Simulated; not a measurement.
**Geometry relaxation of AlSnH4Cl3O2 (part 1 of 2)**

System: AlSnH4Cl3O2.
Method: RHF/def2-SVP.

The input holds or restrains some coordinates. It belongs to a series of runs on one base structure; here: pulled along the bonds that form and break, towards end B. Figures and captions count atoms from 1; the log counts them from 0 in places.

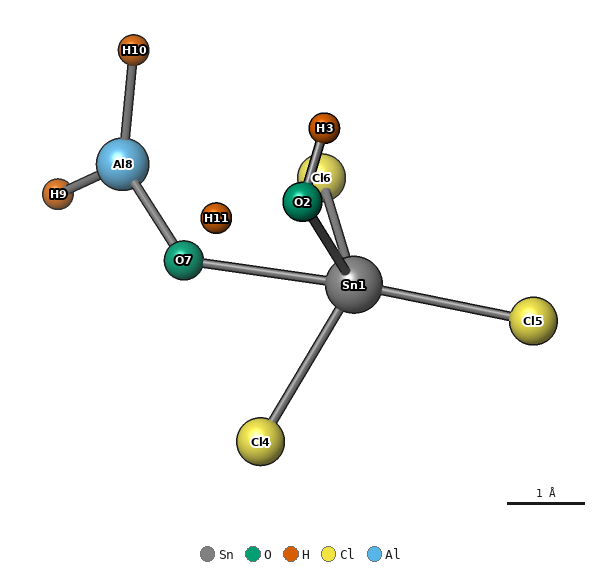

Figure 1. The input geometry (ball-and-stick view, seen at a tilt; atoms are numbered from 1 in the order of the input). Sticks mark near contacts. Bond lengths as drawn: Al–H 1.56 Å, Al–O 1.78 Å, Cl–Sn 2.41 Å, H–O 1.01 Å and O–Sn 2.26 to 2.31 Å.

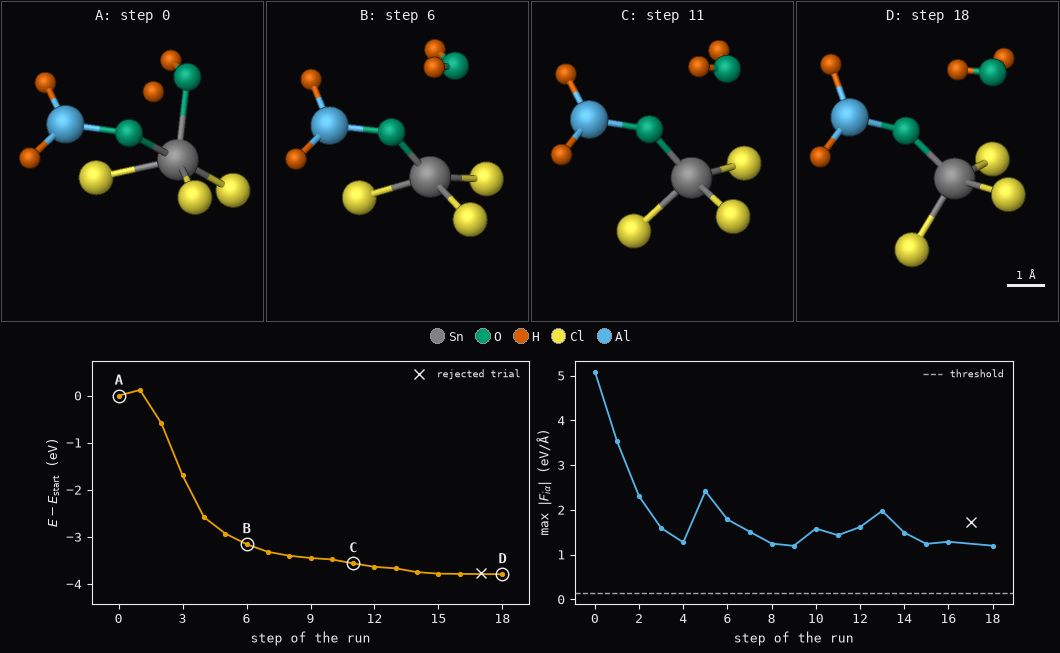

Figure 2. Frames of the restrained relaxation (ball-and-stick view, seen at a tilt) above the curves, on which the letters mark them (the first geometry is step 0 here and step 1 in the log).

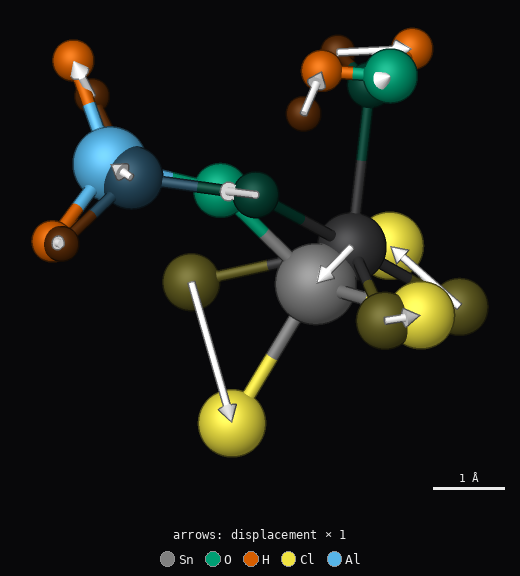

Figure 3. Start (faint) and end (solid) with the displacements as white arrows, at true length (ball-and-stick view, seen at a tilt). The two geometries are laid on each other by the best rigid fit. After 18 geometry steps the energy has fallen by 3.792 eV. The largest force component goes from 5.1 to 1.2 eV/Å. The line search rejected the trial step at point 17 (counted from 0) and went back. The atom that moves furthest after the best rigid fit is Cl6 (2.13 Å). By element the largest moves are Cl 2.13 Å, H 1.15 Å, O 1.08 Å, Sn 0.77 Å, Al 0.42 Å. Among the contacts that change: Sn1–O2 2.310 → 3.153 Å, O2–H11 1.401 → 0.970 Å, Sn1–O7 2.260 → 1.941 Å, Sn1–Cl4 2.410 → 2.306 Å. New bonds form: O2–H11 (1.40 → 0.97 Å). Bonds break: Sn1–O2 (2.31 → 3.15 Å). Among the angles that change: Cl5–Sn1–O7 176.6° → 111.0°, Cl4–Sn1–O7 67.2° → 113.5°, Cl6–Sn1–O7 72.8° → 105.3°. (Atoms are counted from 1 in the order of the input.)

The input that produced these results follows, with the program's output.

Input:
```yaml
crystal:
  periodic: [false, false, false]
  atoms:
    - { symbol: Sn, position_ang: [0.0, 0.0, 0.0] }
    - { symbol: O, position_ang: [0.0, 0.0, 2.31] }
    - { symbol: H, position_ang: [-0.9095, -0.2814, 2.6471] }
    - { symbol: Cl, position_ang: [2.2726, 0.0, -0.8025] }
    - { symbol: Cl, position_ang: [-1.1351, 1.9666, -0.8025] }
    - { symbol: Cl, position_ang: [-1.1351, -1.9666, -0.8025] }
    - { symbol: O, position_ang: [1.1796, -1.7912, 0.7126] }
    - { symbol: Al, position_ang: [0.5756, -3.4653, 0.7423] }
    - { symbol: H, position_ang: [1.1723, -4.5272, -0.2323] }
    - { symbol: H, position_ang: [-0.5506, -3.8707, 1.7429] }
    - { symbol: H, position_ang: [0.733, -1.1131, 1.8783] }
basis:
  gaussian: { orbitals: def2-SVP }
hamiltonian:
  xc: hf
relax:
  f_tol: 0.15
  max_steps: 25
  restrain:
    - { distance: [0, 6], at: 1.96, k: 30.0 }
    - { distance: [10, 1], at: 1.01, k: 30.0 }
    - { distance: [0, 1], at: 3.16, k: 30.0 }
    - { distance: [10, 6], at: 2.21, k: 30.0 }
```

Launch command:
```bash
dft run input.yaml --threads 4 --pin off --max-ram 5120MiB --backend cpu --events-out ev --progress --plain --runs-dir out
```

Output:
```
The last accepted step is kept in [file] (removed where the run ends without a failure and the disk answers)
Engine: dft, x86_64-unknown-linux-gnu
Functional definition: HF
  exchange = exact_x
  correlation = 0
1545 factors; integrals over basis functions are off by at most 3.0e-4 eV
mean field evaluation 1: about -54015.7817 eV, gradient 5.0e1 eV
mean field evaluation 2: about -54015.7915 eV, gradient 5.0e1 eV
mean field evaluation 4: about -54021.4540 eV, gradient 3.9e0 eV
mean field evaluation 8: about -54021.5113 eV, gradient 2.0e-1 eV
mean field -54021.51156854 eV, -1985.2539330481 hartree, gradient 1.4e-5 eV, S^2 0.000000; 0 other end points of the search recorded, 0 dependent functions left out
the calculation of the forces begins
reference -54021.51156854 eV, -1985.2539330481 hartree; 53, 53 occupied and 93, 93 virtual orbitals, 1545 factors
relax step   1: F+E_penalty+E_count = -54021.51156854 eV  Δ(F+E_penalty+E_count) = +0.000e0 eV  max|allowed force component| = 5.092e0 eV/Å  E_restraint = 23.82725951 eV  max|allowed force component, restraints' pulls added| = 2.199e1 eV/Å  Δτ_max = 0.0000 Å  (34 SCF iters, accepted)
  distance Sn 0 - O 6 = 2.2600 Å
  distance H 10 - O 1 = 1.4009 Å
  distance Sn 0 - O 1 = 2.3100 Å
  distance H 10 - O 6 = 1.4206 Å
these checks for a lower state are left out or cut short: starts, cluster_reference, orbital_swaps, neighbouring_geometries, increment
1545 factors; integrals over basis functions are off by at most 3.6e-4 eV
mean field evaluation 16: about -54021.3914 eV, gradient 9.4e-2 eV
mean field -54021.39146927 eV, -1985.2495194812 hartree, gradient 1.8e-5 eV, S^2 0.000000; 0 other end points of the search recorded, 0 dependent functions left out
[... from here on the field's lines of each further geometry are left out, up to the last ...]
relax step   2: F+E_penalty+E_count = -54021.39146927 eV  Δ(F+E_penalty+E_count) = +1.201e-1 eV  max|allowed force component| = 3.534e0 eV/Å  E_restraint = 9.81686491 eV  max|allowed force component, restraints' pulls added| = 1.678e1 eV/Å  Δτ_max = 0.1935 Å  (36 SCF iters, accepted)
relax step   3: F+E_penalty+E_count = -54022.09412212 eV  Δ(F+E_penalty+E_count) = -7.027e-1 eV  max|allowed force component| = 2.303e0 eV/Å  E_restraint = 3.06274061 eV  max|allowed force component, restraints' pulls added| = 8.057e0 eV/Å  Δτ_max = 0.1948 Å  (37 SCF iters, accepted)
relax step   4: F+E_penalty+E_count = -54023.20685412 eV  Δ(F+E_penalty+E_count) = -1.113e0 eV  max|allowed force component| = 1.593e0 eV/Å  E_restraint = 0.30332010 eV  max|allowed force component, restraints' pulls added| = 3.248e0 eV/Å  Δτ_max = 0.1938 Å  (35 SCF iters, accepted)
relax step   5: F+E_penalty+E_count = -54024.09000376 eV  Δ(F+E_penalty+E_count) = -8.831e-1 eV  max|allowed force component| = 1.274e0 eV/Å  E_restraint = 0.03406215 eV  max|allowed force component, restraints' pulls added| = 1.081e0 eV/Å  Δτ_max = 0.1945 Å  (35 SCF iters, accepted)
relax step   6: F+E_penalty+E_count = -54024.43879020 eV  Δ(F+E_penalty+E_count) = -3.488e-1 eV  max|allowed force component| = 2.418e0 eV/Å  E_restraint = 0.00848314 eV  max|allowed force component, restraints' pulls added| = 1.921e0 eV/Å  Δτ_max = 0.1906 Å  (35 SCF iters, accepted)
relax step   7: F+E_penalty+E_count = -54024.66643292 eV  Δ(F+E_penalty+E_count) = -2.276e-1 eV  max|allowed force component| = 1.786e0 eV/Å  E_restraint = 0.02361183 eV  max|allowed force component, restraints' pulls added| = 9.461e-1 eV/Å  Δτ_max = 0.1950 Å  (28 SCF iters, accepted)
relax step   8: F+E_penalty+E_count = -54024.82778630 eV  Δ(F+E_penalty+E_count) = -1.614e-1 eV  max|allowed force component| = 1.513e0 eV/Å  E_restraint = 0.02668877 eV  max|allowed force component, restraints' pulls added| = 6.206e-1 eV/Å  Δτ_max = 0.2000 Å  (28 SCF iters, accepted)
relax step   9: F+E_penalty+E_count = -54024.91048703 eV  Δ(F+E_penalty+E_count) = -8.270e-2 eV  max|allowed force component| = 1.248e0 eV/Å  E_restraint = 0.03012276 eV  max|allowed force component, restraints' pulls added| = 3.150e-1 eV/Å  Δτ_max = 0.1999 Å  (30 SCF iters, accepted)
relax step  10: F+E_penalty+E_count = -54024.95914094 eV  Δ(F+E_penalty+E_count) = -4.865e-2 eV  max|allowed force component| = 1.196e0 eV/Å  E_restraint = 0.03048457 eV  max|allowed force component, restraints' pulls added| = 2.646e-1 eV/Å  Δτ_max = 0.1996 Å  (29 SCF iters, accepted)
relax step  11: F+E_penalty+E_count = -54024.98937044 eV  Δ(F+E_penalty+E_count) = -3.023e-2 eV  max|allowed force component| = 1.583e0 eV/Å  E_restraint = 0.02096897 eV  max|allowed force component, restraints' pulls added| = 7.707e-1 eV/Å  Δτ_max = 0.1983 Å  (35 SCF iters, accepted)
relax step  12: F+E_penalty+E_count = -54025.07273395 eV  Δ(F+E_penalty+E_count) = -8.336e-2 eV  max|allowed force component| = 1.434e0 eV/Å  E_restraint = 0.02412267 eV  max|allowed force component, restraints' pulls added| = 5.555e-1 eV/Å  Δτ_max = 0.1994 Å  (29 SCF iters, accepted)
relax step  13: F+E_penalty+E_count = -54025.14614891 eV  Δ(F+E_penalty+E_count) = -7.341e-2 eV  max|allowed force component| = 1.616e0 eV/Å  E_restraint = 0.02363597 eV  max|allowed force component, restraints' pulls added| = 6.730e-1 eV/Å  Δτ_max = 0.1929 Å  (28 SCF iters, accepted)
relax step  14: F+E_penalty+E_count = -54025.17936312 eV  Δ(F+E_penalty+E_count) = -3.321e-2 eV  max|allowed force component| = 1.978e0 eV/Å  E_restraint = 0.01579618 eV  max|allowed force component, restraints' pulls added| = 1.227e0 eV/Å  Δτ_max = 0.1914 Å  (34 SCF iters, accepted)
relax step  15: F+E_penalty+E_count = -54025.25936080 eV  Δ(F+E_penalty+E_count) = -8.000e-2 eV  max|allowed force component| = 1.493e0 eV/Å  E_restraint = 0.02385011 eV  max|allowed force component, restraints' pulls added| = 4.127e-1 eV/Å  Δτ_max = 0.1983 Å  (28 SCF iters, accepted)
relax step  16: F+E_penalty+E_count = -54025.29117519 eV  Δ(F+E_penalty+E_count) = -3.181e-2 eV  max|allowed force component| = 1.241e0 eV/Å  E_restraint = 0.02975953 eV  max|allowed force component, restraints' pulls added| = 1.882e-1 eV/Å  Δτ_max = 0.1996 Å  (33 SCF iters, accepted)
relax step  17: F+E_penalty+E_count = -54025.29635919 eV  Δ(F+E_penalty+E_count) = -5.184e-3 eV  max|allowed force component| = 1.288e0 eV/Å  E_restraint = 0.02944337 eV  max|allowed force component, restraints' pulls added| = 1.881e-1 eV/Å  Δτ_max = 0.1996 Å  (28 SCF iters, accepted)
relax step  18: F+E_penalty+E_count = -54025.27378070 eV  Δ(F+E_penalty+E_count) = +2.258e-2 eV  max|allowed force component| = 1.729e0 eV/Å  E_restraint = 0.01826958 eV  max|allowed force component, restraints' pulls added| = 8.512e-1 eV/Å  Δτ_max = 0.1210 Å  (27 SCF iters, rejected (line search))
the calculation of the forces begins
reference -54025.30371402 eV, -1985.3932918242 hartree; 53, 53 occupied and 93, 93 virtual orbitals, 1547 factors
relax step  19: F+E_penalty+E_count = -54025.30371402 eV  Δ(F+E_penalty+E_count) = -7.355e-3 eV  max|allowed force component| = 1.200e0 eV/Å  E_restraint = 0.03079811 eV  max|allowed force component, restraints' pulls added| = 1.686e-2 eV/Å  Δτ_max = 0.0605 Å  (29 SCF iters, accepted)
  distance Sn 0 - O 6 = 1.9409 Å
  distance H 10 - O 1 = 0.9695 Å
  distance Sn 0 - O 1 = 3.1533 Å
  distance H 10 - O 6 = 2.2122 Å
1547 factors; integrals over basis functions are off by at most 1.2e-3 eV
mean field -54025.30371402 eV, -1985.3932918242 hartree, gradient 1.8e-5 eV, S^2 0.000000; 1 other end points of the search recorded, 0 dependent functions left out
the calculation of the forces begins
reference -54025.30371402 eV, -1985.3932918242 hartree; 53, 53 occupied and 93, 93 virtual orbitals, 1547 factors
Total energy: -54025.30371402 eV, -1985.3932918242 hartree
Atom 0 at     0.117498    -0.509099    -0.558624 Å, force     0.019663    -0.417881     0.540705 eV/Å
Atom 1 at     0.584430     0.146288     2.490223 Å, force    -0.368184    -1.200224    -0.221564 eV/Å
Atom 2 at    -0.153120     0.610318     2.858704 Å, force     0.008154     0.004800     0.006824 eV/Å
Atom 3 at     2.161692     0.539921    -0.752601 Å, force     0.007457     0.005229    -0.000245 eV/Å
Atom 4 at    -1.605821     0.945015    -0.022972 Å, force     0.007908    -0.001575    -0.006243 eV/Å
Atom 5 at    -0.406587    -1.384659    -2.651244 Å, force     0.005659     0.000907     0.016715 eV/Å
Atom 6 at     0.139681    -2.032333     0.643949 Å, force    -0.018821     0.413823    -0.409219 eV/Å
Atom 7 at     0.300159    -3.711911     0.888542 Å, force    -0.000879     0.004332     0.003116 eV/Å
Atom 8 at     0.946486    -4.597190    -0.236461 Å, force    -0.002432    -0.006278    -0.005044 eV/Å
Atom 9 at    -0.201370    -4.269217     2.271093 Å, force     0.009343     0.002941    -0.005525 eV/Å
Atom 10 at     0.319753    -0.786032     2.462790 Å, force     0.332132     1.193926     0.080481 eV/Å
Dipole moment:    -0.233079    -0.319902     0.364263 e Å
```

Trajectory as extended XYZ (Å, eV, eV/Å), 19 frames, from step=1 to step=19:
```
11
Properties=species:S:1:pos:R:3:forces:R:3 step=1 energy=-54021.51157
Sn    0.0000    0.0000    0.0000    2.5046  -1.2369   0.6740
O     0.0000    0.0000    2.3100   -1.8203  -2.4137  -2.5791
H    -0.9095   -0.2814    2.6471    2.6354   0.8127  -0.7452
Cl    2.2726    0.0000   -0.8025   -0.9284   1.7901  -0.6367
Cl   -1.1351    1.9666   -0.8025    0.5523  -1.2823   0.7482
Cl   -1.1351   -1.9666   -0.8025   -1.0800   0.7877  -0.4804
O     1.1796   -1.7912    0.7126   -2.7742   0.8389   5.0916
Al    0.5756   -3.4653    0.7423    0.2335   1.1624  -0.7054
H     1.1723   -4.5272   -0.2323    0.2328  -0.0997  -0.0391
H    -0.5506   -3.8707    1.7429   -0.0294   0.0062   0.4573
H     0.7330   -1.1131    1.8783    0.4737  -0.3656  -1.7852
11
Properties=species:S:1:pos:R:3:forces:R:3 step=2 energy=-54021.39147
Sn    0.0694   -0.0746   -0.1645    1.8800  -1.3480   1.1117
O     0.0306   -0.0594    2.4577    0.8511  -3.3594  -3.5340
H    -0.9035   -0.2812    2.6496    1.6950  -0.1062  -0.0215
Cl    2.2725    0.0256   -0.8188    0.5224   1.9693  -1.2921
Cl   -1.1254    1.9455   -0.7928    0.7523  -1.5517   0.7652
Cl   -1.1544   -1.9630   -0.8145   -1.8077   0.2186  -1.0579
O     1.1538   -1.7892    0.6153   -2.2438   0.1324   3.0117
Al    0.5750   -3.4576    0.7321    0.2936   1.3160  -0.6902
H     1.1753   -4.5285   -0.2328    0.2035  -0.1691  -0.0257
H    -0.5492   -3.8694    1.7480    0.0521   0.0509   0.3554
H     0.6587   -0.9972    2.0140   -2.1986   2.8473   1.3774
11
Properties=species:S:1:pos:R:3:forces:R:3 step=3 energy=-54022.09412
Sn    0.1195   -0.1371   -0.2697    1.1337  -1.0579   1.0551
O     0.0545   -0.1028    2.5455    0.4054  -1.4456  -2.2614
H    -0.8890   -0.2899    2.6547    1.3129  -0.4002   0.0902
Cl    2.2895    0.0521   -0.8399    1.4418   2.0899  -1.5821
Cl   -1.1137    1.9229   -0.7826    0.9136  -1.7683   0.7343
Cl   -1.1831   -1.9642   -0.8325   -2.2331  -0.1183  -1.3247
O     1.1354   -1.7963    0.5191   -1.7969   0.0207   2.3029
Al    0.5771   -3.4461    0.7235    0.1504   1.0182  -0.7379
H     1.1775   -4.5309   -0.2326    0.1852  -0.1681   0.0279
H    -0.5475   -3.8680    1.7513    0.1660   0.1444   0.2762
H     0.5826   -0.8885    2.1566   -1.6790   1.6852   1.4196
```

Timing: the run behind this (11 atoms in its input) took 62 s of wall time on 4 threads of Intel Xeon Platinum 8259CL (Skylake/Cascade Lake), with a peak memory of 0.49 GiB. The host was shared, and the program was a development build.
